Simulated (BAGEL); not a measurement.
# GaBNH5 (SMILES B[NH][GaH2]) at HF/3-21G (density fitting with qzvpp-jkfit)

What is the vertical singlet–triplet gap of GaBNH5 at HF/3-21G (density fitting with qzvpp-jkfit)? 

The calculation is run with BAGEL 1.2.2.

6 further runs of the same task are left out: 6 that didn't finish.

**1. Starting point**

GaBNH5 has 8 atoms, charge 0, and is taken as a singlet. As SMILES, `B[NH][GaH2]`. The shape is that of a PBE0-D4/def2-TZVP optimisation.

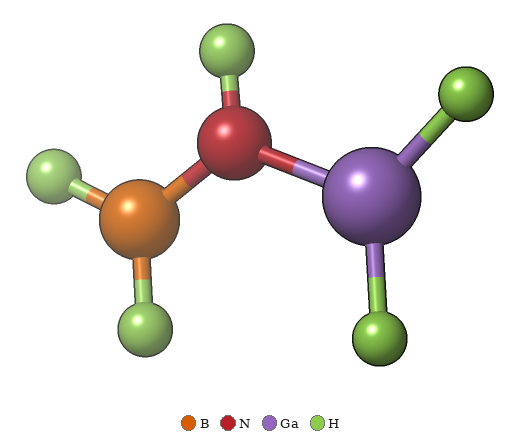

The structure, seen from a chosen angle (boron orange, nitrogen red, gallium purple, hydrogen green).

**2. The energy at HF/3-21G (density fitting with qzvpp-jkfit)**

File calc.json:

```json
{ "bagel": [

{
  "title": "molecule",
  "basis": "3-21g",
  "df_basis": "qzvpp-jkfit",
  "angstrom": true,
  "geometry": [
    { "atom": "B", "xyz": [      -0.727600,       0.943000,      -0.767400 ] },
    { "atom": "N", "xyz": [      -0.464100,       0.159700,       0.362000 ] },
    { "atom": "Ga", "xyz": [       0.966800,      -1.005500,       0.543300 ] },
    { "atom": "H", "xyz": [      -1.682500,       1.670400,      -0.793700 ] },
    { "atom": "H", "xyz": [       0.016800,       0.874300,      -1.707100 ] },
    { "atom": "H", "xyz": [      -1.108300,       0.239100,       1.136500 ] },
    { "atom": "H", "xyz": [       1.936600,      -1.099300,      -0.670500 ] },
    { "atom": "H", "xyz": [       1.062200,      -1.781700,       1.896900 ] }
  ]
},

{
  "title": "hf"
},

{
  "title": "print",
  "file": "orbitals.molden",
  "orbitals": true
}

]}
```

The run is started by

```sh
BAGEL_NUM_THREADS=1 BAGEL calc.json > calc.out
```

Standard output:

```text
* using 1 threads per process

  ===============================================================
  ===============================================================

  *** Geometry ***

  { "atom" : "B", "xyz" : [     -1.374965,      1.782012,     -1.450176 ] },
  { "atom" : "N", "xyz" : [     -0.877022,      0.301789,      0.684081 ] },
  { "atom" : "Ga", "xyz" : [      1.826987,     -1.900120,      1.026688 ] },
  { "atom" : "H", "xyz" : [     -3.179464,      3.156599,     -1.499876 ] },
  { "atom" : "H", "xyz" : [      0.031747,      1.652188,     -3.225951 ] },
  { "atom" : "H", "xyz" : [     -2.094383,      0.451834,      2.147674 ] },
  { "atom" : "H", "xyz" : [      3.659644,     -2.077376,     -1.267061 ] },
  { "atom" : "H", "xyz" : [      2.007267,     -3.366925,      3.584621 ] },

  Number of auxiliary basis functions:      508

  Since a DF basis is specified, we compute 2- and 3-index integrals:
    o Being stored without compression. Storage requirement is 0.010 GB

  Number of basis functions:       50
  Number of electrons      :       48

    * METHOD: MOLECULE                             0.19

  *** RHF ***

  === Nuclear Repulsion ===
   158.8014339026

      * DIIS with orbital gradients will be used.

  === RHF iteration (3-21g) ===
      0      -1995.35282145          0.02556072           0.03
      1      -1995.43147470          0.01629242           0.03
      2      -1995.47226042          0.00160253           0.03
      3      -1995.47320212          0.00014951           0.03
      4      -1995.47321439          0.00003459           0.03
      5      -1995.47321501          0.00000926           0.03
      6      -1995.47321505          0.00000230           0.03
      7      -1995.47321506          0.00000049           0.03
      8      -1995.47321506          0.00000018           0.03
      9      -1995.47321506          0.00000009           0.03
     10      -1995.47321506          0.00000001           0.03
     11      -1995.47321506          0.00000000           0.03
    * SCF iteration converged.

    * Permanent dipole moment:
           (   -0.077046,     0.369559,    -0.600129) a.u.

    * METHOD: HF                                   0.46

    * METHOD: PRINT                                0.00

  ===============================================================
```

Wall time 0.83 s (1 thread of Intel Xeon 6975P-C (Granite Rapids), shared host); peak memory 0.089 GiB.

**3. The triplet at the same level**

File hf.json:

```json
{ "bagel" : [

{
  "title" : "molecule",
  "basis" : "3-21g",
  "df_basis" : "qzvpp-jkfit",
  "angstrom" : true,
  "geometry" : [
    { "atom" : "B", "xyz" : [      -0.727600,       0.943000,      -0.767400 ] },
    { "atom" : "N", "xyz" : [      -0.464100,       0.159700,       0.362000 ] },
    { "atom" : "Ga", "xyz" : [       0.966800,      -1.005500,       0.543300 ] },
    { "atom" : "H", "xyz" : [      -1.682500,       1.670400,      -0.793700 ] },
    { "atom" : "H", "xyz" : [       0.016800,       0.874300,      -1.707100 ] },
    { "atom" : "H", "xyz" : [      -1.108300,       0.239100,       1.136500 ] },
    { "atom" : "H", "xyz" : [       1.936600,      -1.099300,      -0.670500 ] },
    { "atom" : "H", "xyz" : [       1.062200,      -1.781700,       1.896900 ] }
  ]
},

{
  "title" : "uhf",
  "nopen" : 2
},

{
  "title" : "print",
  "file" : "orbitals.molden",
  "orbitals" : true
}

]}
```

The run is started by

```sh
BAGEL_NUM_THREADS=1 BAGEL hf.json > hf.out
```

Standard output:

```text
* using 1 threads per process

  ===============================================================
  ===============================================================

  *** Geometry ***

  { "atom" : "B", "xyz" : [     -1.374965,      1.782012,     -1.450176 ] },
  { "atom" : "N", "xyz" : [     -0.877022,      0.301789,      0.684081 ] },
  { "atom" : "Ga", "xyz" : [      1.826987,     -1.900120,      1.026688 ] },
  { "atom" : "H", "xyz" : [     -3.179464,      3.156599,     -1.499876 ] },
  { "atom" : "H", "xyz" : [      0.031747,      1.652188,     -3.225951 ] },
  { "atom" : "H", "xyz" : [     -2.094383,      0.451834,      2.147674 ] },
  { "atom" : "H", "xyz" : [      3.659644,     -2.077376,     -1.267061 ] },
  { "atom" : "H", "xyz" : [      2.007267,     -3.366925,      3.584621 ] },

  Number of auxiliary basis functions:      508

  Since a DF basis is specified, we compute 2- and 3-index integrals:
    o Being stored without compression. Storage requirement is 0.010 GB

  Number of basis functions:       50
  Number of electrons      :       48

    * METHOD: MOLECULE                             0.15

  *** Open-shell HF ***

  === Nuclear Repulsion ===
   158.8014339026

      * DIIS with orbital gradients will be used.

  === UHF iteration (3-21g) ===
      0      -1995.06664810          0.05321312           0.06
      1      -1995.16198231          0.03837820           0.06
      2      -1995.20312293          0.02857217           0.06
      3      -1995.23685091          0.00359468           0.06
      4      -1995.24382154          0.00276146           0.06
      5      -1995.24914161          0.00133398           0.06
      6      -1995.25044450          0.00049570           0.06
      7      -1995.25066127          0.00029953           0.05
      8      -1995.25074123          0.00024737           0.06
      9      -1995.25077802          0.00023802           0.06
     10      -1995.25080666          0.00022614           0.05
     11      -1995.25089069          0.00021028           0.05
     12      -1995.25113953          0.00016419           0.05
     13      -1995.25124124          0.00012785           0.05
     14      -1995.25126470          0.00005256           0.06
     15      -1995.25126880          0.00005459           0.05
     16      -1995.25127873          0.00002815           0.06
     17      -1995.25127961          0.00001155           0.06
     18      -1995.25128001          0.00000327           0.06
     19      -1995.25128010          0.00000223           0.05
     20      -1995.25128016          0.00000085           0.06
     21      -1995.25128017          0.00000042           0.05
     22      -1995.25128017          0.00000023           0.06
     23      -1995.25128017          0.00000014           0.05
     24      -1995.25128017          0.00000006           0.06
     25      -1995.25128017          0.00000003           0.05
     26      -1995.25128017          0.00000002           0.06
     27      -1995.25128017          0.00000001           0.06
    * SCF iteration converged.

    * S^2 (UHF) is 2.0593

    * Permanent dipole moment:
           (   -0.552589,     0.809591,    -0.761609) a.u.

    * METHOD: UHF                                  1.68

    * METHOD: PRINT                                0.00

  ===============================================================
```

Wall time 2 s (1 thread of Intel Xeon 6975P-C (Granite Rapids), shared host); peak memory 0.09 GiB.

**4. Outcome**

At HF/3-21G (density fitting with qzvpp-jkfit):

| quantity | value |
| --- | --- |
| singlet: total energy | -1995.47322 Eh |
| singlet: dipole moment | 1.80 D |
| singlet: HOMO energy | -11.50 eV |
| singlet: LUMO energy | 1.42 eV |
| singlet: HOMO–LUMO gap | 12.92 eV |
| triplet: total energy | -1995.25128 Eh |
| triplet: dipole moment | 3.16 D |
| triplet: ⟨S²⟩ | 2.059 |
| vertical energy of the triplet above the singlet | 6.039 eV |

In words: At this shape the triplet lies 6.04 eV (583 kJ/mol) above the singlet.
